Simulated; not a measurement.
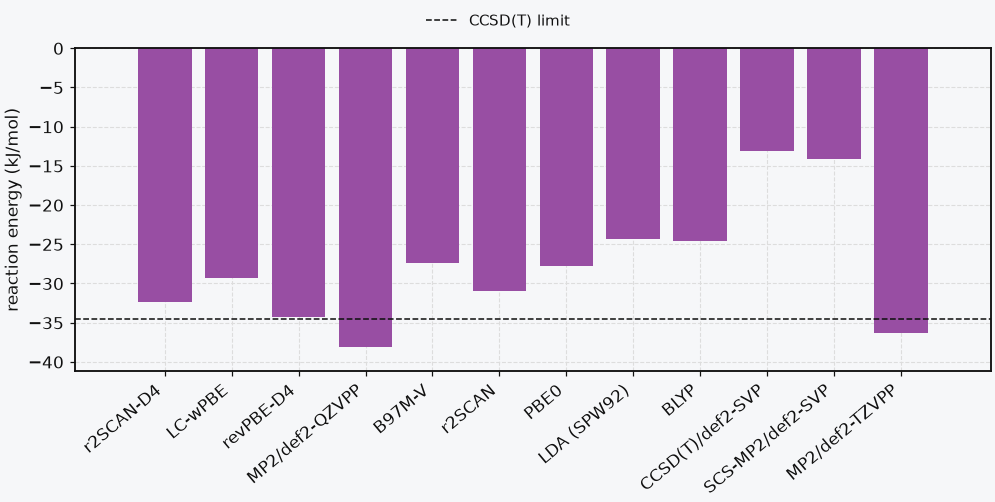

Electronic reaction energy of CH₄SSi (CS[SiH]) [singlet] + C₃H₉N (CCNC) → C₃H₈SSi (CC[Si]SC) [singlet] + CH₅N (CN) (SMILES in brackets) at several levels (functionals in def2-TZVPP unless a basis is named), isolated molecules at PBE0-D4 triple-zeta geometries, minima by their frequencies, no zero-point or thermal terms. The line is frozen-core CCSD(T) at the basis limit (MP2 extrapolated from triple and quadruple zeta, plus CCSD(T) less MP2 in a smaller set). No dispersion term is added to LC-wPBE, r2SCAN, PBE0 and BLYP. The distance of MP2/def2-QZVPP, CCSD(T)/def2-SVP, SCS-MP2/def2-SVP and MP2/def2-TZVPP to the limit includes basis error.

What do zero-point energy and temperature add?

Zero-point change 3.3 kJ/mol; at 298.15 K and 1 bar the CCSD(T) limit plus thermal terms gives an enthalpy of reaction of −28.7 and a free energy of −31.3 kJ/mol (harmonic PBE0-D4 modes, ideal gas).

What range do the values span, the line included?

From −38.1 kJ/mol (MP2/def2-QZVPP) to −13.1 kJ/mol (CCSD(T)/def2-SVP).

Caveats: one conformer of each flexible molecule.
